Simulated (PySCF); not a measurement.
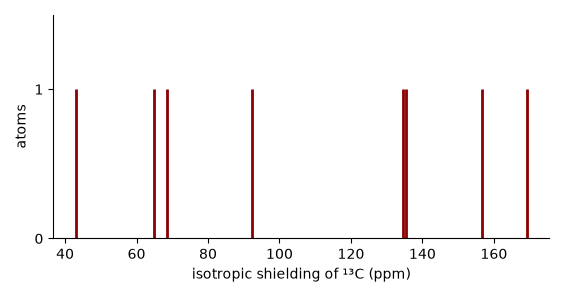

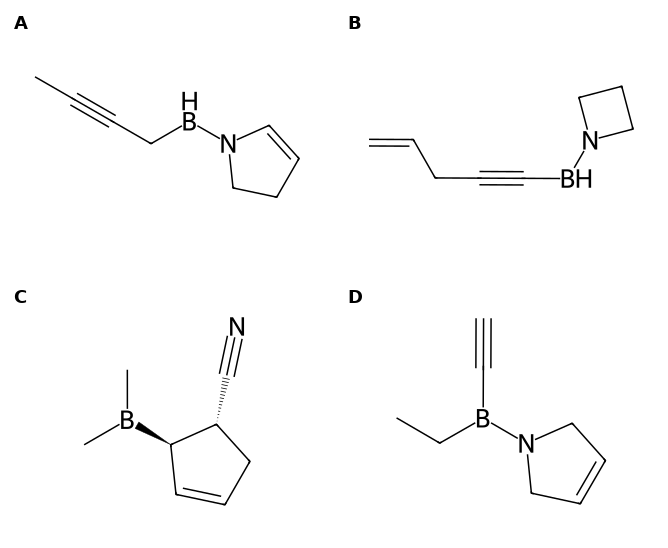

The sticks are computed shieldings of one of the molecules, for one fixed geometry (GFN2-xTB) with near-equal lines merged to their mean. Low shielding means a high chemical shift. Method: GIAO PBE0/pcSseg-1 NMR shielding, non-relativistic, gas phase (PySCF 2.14.0).

### Match the spectrum to a structure.

B, `C=CCC#CBN1CCC1`. Its 8 C atoms give lines at 43.0, 64.8, 68.6, 92.3, 134.5, 135.3, 156.8, 169.2 ppm.

The geometry is semi-empirical. Around B such bond lengths and angles can be off by a tenth of an ångström or more and by several degrees, and values that hang on the shape move with them.

Cost: 4 timed runs behind this (PBE0/pcSseg-1 NMR shielding; inputs of 22 atoms) needed 55 to 59 s of wall time each, on one thread of Arm Neoverse V1. The hosts were shared, so the times are rough.
